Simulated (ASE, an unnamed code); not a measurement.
# Localised basis functions on BN(111) slab, H on both faces (250 atoms), part 2 of 2

Wanted: errors and times of a linear-scaling basis for BN(111) slab, H on both faces (250 atoms). A setting counts as converged where the r.m.s. difference of forces stays under 1 % of the r.m.s. force.

unnamed code; Kohn-Sham DFT, PBEsol, PAW (set soft_2), plane waves.

The cell: 100 B, 100 N and 50 H. Beside vacuum, support functions can miss their usual error bounds without a warning. The Brillouin zone is sampled at Γ only, in a cell whose shortest periodic width is 11 Å.

So far. Step 2 (Plane-wave single point): Between -24 and -10 eV lie 329 more states.

## (3) Local order

These statistics describe the geometry on which the runs were made.

Normalised to the volume that the atoms fill. g(r), total and by pair (bins of 0.2 Å):

```
r (Å)  total   B-B   B-N   B-H   N-N   N-H    H-H
 0.90   0.17  0.00  0.00  0.00  0.00  1.05   0.00
 1.10   0.50  0.00  0.00  1.18  0.00  1.97   0.00
 1.30   0.16  0.00  0.00  0.99  0.00  0.00   0.00
 1.50   2.75  0.00  8.59  0.00  0.00  0.00   0.00
 1.70   0.30  0.00  0.94  0.00  0.00  0.00   0.00
 1.90   0.00  0.00  0.00  0.00  0.00  0.00   0.00
 2.10   0.33  0.00  0.00  2.03  0.00  0.03   0.00
 2.30   0.29  0.00  0.00  0.03  0.00  1.80   0.00
 2.50   3.45  9.35  0.00  0.00  9.43  0.00  10.91
 2.70   0.68  0.65  0.00  0.55  0.56  2.38   0.51
 2.90   1.47  0.00  3.63  1.79  0.00  0.09   0.00
 3.10   1.00  0.00  3.13  0.00  0.00  0.00   0.00
 3.30   0.20  0.00  0.00  0.84  0.00  0.38   0.00
 3.50   0.46  0.67  0.00  0.33  0.68  1.21   0.00
 3.70   0.54  1.49  0.00  0.39  1.48  0.00   0.00
 3.90   1.33  0.00  3.85  0.61  0.00  0.00   0.00
 4.10   0.21  0.00  0.07  0.58  0.00  0.58   0.00
 4.30   0.65  0.99  0.00  0.59  0.79  1.52   0.62
 4.50   1.97  4.73  0.00  0.97  4.93  0.89   3.19
 4.70   1.14  0.00  3.11  0.72  0.00  0.17   0.00
 4.90   0.12  0.00  0.00  0.00  0.00  0.74   0.00
 5.10   0.99  2.14  0.00  0.75  2.15  0.47   2.86
 5.30   1.42  0.01  3.45  1.30  0.00  0.67   0.00
 5.50   0.36  0.00  0.14  0.87  0.00  1.11   0.00
 5.70   0.98  2.86  0.00  0.14  2.86  0.25   0.00
 5.90   0.52  0.00  1.46  0.00  0.00  0.30   0.00
 6.10   0.21  0.01  0.01  0.52  0.01  0.76   0.00
 6.30   0.45  0.78  0.06  0.97  0.79  0.12   0.00
```

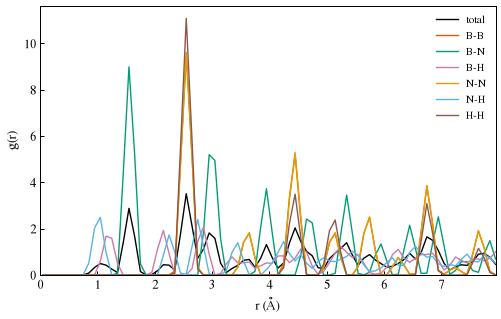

Pair distribution functions, lightly smoothed.

Bonds by pair of elements; cutoffs follow the first minimum of g(r), held within bounds set by covalent radii, and pairs that aren't listed don't count as bonded:

```
pair A-B  cutoff (Å)  bonds  mean length (Å)  spread (Å)  shortest (Å)  B about A  A about B
     B-N        1.89    375             1.57       0.029          1.48       3.75       3.75
     B-H        1.44     25             1.20       0.025          1.15       0.25        0.5
     N-H        1.27     25             1.02       0.028         0.968       0.25        0.5
```

How many atoms have how many bonded neighbours:

```
element  mean   1    4
      B     4   0  100
      H     1  50    0
      N     4   0  100
```

Bond angles, per cent of each kind in bins of 5°:

```
angle (°)  B-N-B  N-B-N  B-N-H  H-B-N
  100–105    0.2    0.2    0.0    1.3
  105–110   64.0   64.4   62.7   62.7
  110–115   35.8   35.4   37.3   36.0
```

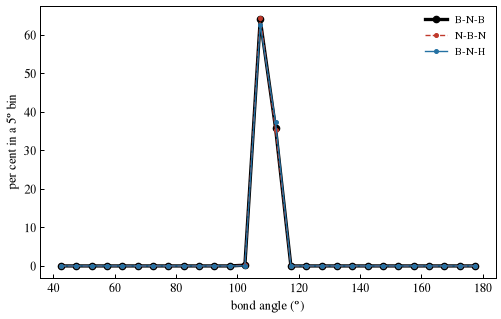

Distributions of the most common bond angles.

Bond angles (no mean is given where the spread exceeds 20°):

```
angle  count  mean (°)  spread (°)
B-N-B    525       109         1.5
N-B-N    525       110         1.5
B-N-H     75       110           2
H-B-N     75       109         1.8
```

For some of the pairs, g(r) has its first main peak near 2.56 Å (B-B), 1.56 Å (B-N), 1.20 Å (B-H), 2.56 Å (N-N), 1.02 Å (N-H) and 2.56 Å (H-H). By these cutoffs all B atoms have 4, all H atoms have 1 and all N atoms have 4 bonded neighbours. The B-N-B angle averages 109° with a spread of 1.5°.

Local excerpt of 8 atoms (numbers count through the whole input) about N50, which bears the longest force; x, y, z are measured from there.

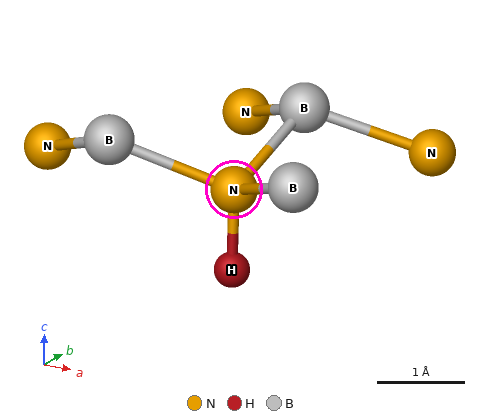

The atoms of the table, within 2.6 Å (arrows a, b, c point along x, y, z); some may hide others; the central atom is ringed.

```
atom      x      y      z  distance (Å)  bonds  Löwdin charge (e)     Fx     Fy  Fz (eV/Å)
 N50   0.00   0.00   0.00          0.00      4              -0.38   0.74  -0.50       4.00
H213   0.00  -0.05  -0.97          0.97      1               0.29  -0.14   0.11      -3.20
  B1  -1.26  -0.70   0.59          1.56      4               0.32   0.55  -1.66       0.47
  B9   0.05   1.45   0.57          1.56      4               0.32  -0.05   0.60       0.56
 B41   1.30  -0.80   0.52          1.62      4               0.32   0.05   1.76       1.61
 N10  -2.52  -0.04   0.06          2.52      4              -0.35  -0.59   0.90      -0.92
 N18  -1.23   2.23   0.03          2.55      4              -0.37  -0.73  -1.81       1.44
 N58   1.33   2.19   0.03          2.57      4              -0.37  -0.22   0.02       2.62
```

The column of bonds counts only the pairs B-N within 1.89 Å, B-H within 1.44 Å, N-H within 1.27 Å; other neighbours, such as metal atoms beside each other in a compound, aren't counted, and periodic images can show an atom twice.

## (4) Support functions medium

The cell is solved in localised support functions.

This step: Kohn-Sham DFT, PBEsol, PAW (set soft_2), localised support functions (medium) (unnamed code).

input.yaml

```yaml
crystal:
  lattice:
    - [12.78449, 0.0, 0.0]
    - [6.39225, 11.07169, 0.0]
    - [0.0, 0.0, 20.99502]
  atoms:
    [... the 250 atom lines of step 2 ...]
kpoints:
  mp_grid: { grid: [1, 1, 1] }
hamiltonian:
  xc: pbesol
scf:
  occupations: { method: fermi_dirac, width: 0.025 }
  eigensolver: { kind: { support_functions: { accuracy: medium } } }
  mixing: { beta: 0.4 }
  max_iter: 150
output:
  forces: true
  eigenvalues: true
```

Started as:

```sh
> dft run input.yaml --threads 8 --pin off --max-ram 15872MiB --backend cpu --events-out ev --progress --plain --runs-dir out
```

Numbers of over 12 decimals in the logs are rounded to 6 here.

What it wrote:

```text
Warning: scf.eigensolver.kind.support_functions: disabling space-group detection — the functions' gradient is summed over unrotated k-points, so no spatial operation reduces the k-mesh or symmetrises the density; time reversal is kept, so that k and −k are solved as one point where they differ and the mesh holds both, and exact exchange and, on two spinor components, a DFT+U term hold to it where the run has them: [...]
settings of this run that can trade accuracy for cost: scf.eigensolver.kind.support_functions [...]
[...]
Crystal: 250 atoms, lattice volume = 2971.759 Å³
Basis set: ecut = 420 eV, 58079 PW (Γ), exchange–correlation on 180×180×288 points (8 copies of the dense FFT grid, shifted against one another)
Bands: 510, of which v1, the nominal top of the filled ones, is band 425 counted from 1 (424 counted from 0)
Symmetry: 1 space group operations
k-points: 1
[...]
SCF iter   1: F=—  HF=-54193.461059 eV  |F-HF|=—  |Δ(HF+E_count)|=         —  Δρ=9.06e-2  dr2=3.22e2  ethr=1.00e-1
[...]
SCF iter  22: F=-54131.553262 eV  HF=-54131.553262 eV  |F-HF|=4.97e-7  |Δ(HF+E_count)|=   5.23e-6  Δρ=6.83e-6  dr2=2.74e-6  ethr=8.00e-10
SCF 1 converged in 22 iterations: F = -54131.575121 eV  dr2 = 2.74e-6
[...]
SCF converged after 22 iterations
Stability not checked: this state was not tested for a lower state beside it, because the mixer in use, unlike msr1, does not test its closes by its own steps (another_mixer; see scf.mixing.algorithm and scf.lower_state_search)
Free energy (F): -54131.575121 eV
[...]
Internal energy: -54131.494282 eV  (E = F + TS)
E sigma→0 (E₀):  -54131.534701 eV
Entropy (-TS):   -0.080839 eV (-0.323 meV/atom)
Fermi energy:    2.620264 eV
[...]
--- Forces (eV/Å), atoms counted from 1 ---
  atom   1  B      0.55430084    -1.66261063     0.47324519
  atom   2  N     -0.02657884     0.12059284     0.79577795
  atom   3  B      0.19565431     0.94428890     0.57532008
  atom   4  N      0.01959386     0.26923949    -1.53108834
  atom   5  B     -0.66929096     0.44572887     3.36270459
  atom   6  N     -1.35157807     0.60072501    -1.90441198
  atom   7  B     -0.02725160     0.44032507    -0.59797605
  atom   8  N      0.24662217    -0.73508942    -3.22450086
  atom   9  B     -0.05175462     0.59848085     0.56307600
  atom  10  N     -0.59069549     0.89559557    -0.93113268
  atom  11  B      1.10266540    -0.67111933     2.83778165
  atom  12  N     -0.17049763    -0.28787268    -2.12480269
  atom  13  B      1.49094559     0.57452826     1.69672846
  atom  14  N     -0.94810920    -0.65990634    -2.33310272
[...]
atom 249  H     -0.12978510    -0.01850532     0.51415850
  atom 250  H     -0.08375189    -0.03781119     1.41759703
  max |Σ_I F_I| component: 2.06e-2 eV/Å
--- Band table (eV) ---
[...]
```

Wall time 4.1 min (8 threads of Arm Neoverse V1, shared host); peak memory 6.4 GiB; 32 min of CPU time.

The program notes that the band table was not solved further than the SCF left it and it switched symmetry off.

Keys that differ from the reference: support_functions.accuracy = "medium", scf.max_iter = 150 and scf.mixing.beta = 0.4.

Forces differ from the reference by 3.4 meV/Å r.m.s., 0.32 % of their size, within a tolerance of 1 %; the energy by -3.8 meV/atom. It took 4.1 min and 22 cycles; the reference's time can't be set against it, since the two runs asked for unlike analyses.

## (5) The ladder side by side

Each row is set against the plane-wave reference (Kohn-Sham DFT, PBEsol, PAW (set soft_2), plane waves; r.m.s. force component 1.06 eV/Å). Energies are set beside the reference only for runs with its functional, potentials and electron count. Times are for 8 threads of Arm Neoverse V1, shared host. The reference's time includes the DOS and grids, which some other runs skip.

```
                     run  Δ force, r.m.s. (meV/Å)  share of r.m.s. force (%)  Δ energy (meV/atom)  cycles     time  host memory (GiB)
               reference                        -                          -                    -      27  1.9 min                4.9
support functions medium                     3.41                      0.322                -3.80      22  4.1 min                6.4
```

## (6) What came out

| Quantity | Value |
| --- | --- |
| free energy per atom | -216.5225 eV/atom |
| r.m.s. force component | 1.058 eV/Å |
| wall time of the 2 DFT runs | 6 min |

What this shows: Against plane waves at 420 eV, the forces differ by 3.4 meV/Å (0.32 %) with support functions medium. At 250 atoms the run with support functions medium takes roughly 2.2 times the time of plane waves (whose run also made extra analyses, so the like-for-like ratio is larger), in 22 SCF cycles against 27. Differences between support functions and plane waves include what basis error the plane-wave run still has.

Counting bands leaves a spacing of only 0.057 eV (at Γ alone), which the smearing bridges: 4 levels are partly filled by over 2 %, so a gap, if any, is small at this level. By these cutoffs all B atoms have 4, all H atoms have 1 and all N atoms have 4 bonded neighbours.

What to keep in mind: The geometry was built by rule, was displaced at random and isn't relaxed at this level: its force components are 1.1 eV/Å r.m.s. The slab bears a dipole and has periodic images along its normal, so a spurious field crosses the vacuum.

[Logs are printed without paths, hosts, clocks, repeated set-up lines and the standing remarks that a program may print on its own settings, such as how far it seeks lower states.]

[Hosts, paths, dates, database ids (printed as entryN), source tags and the programs' standing remarks are cut or masked in the printed files.]
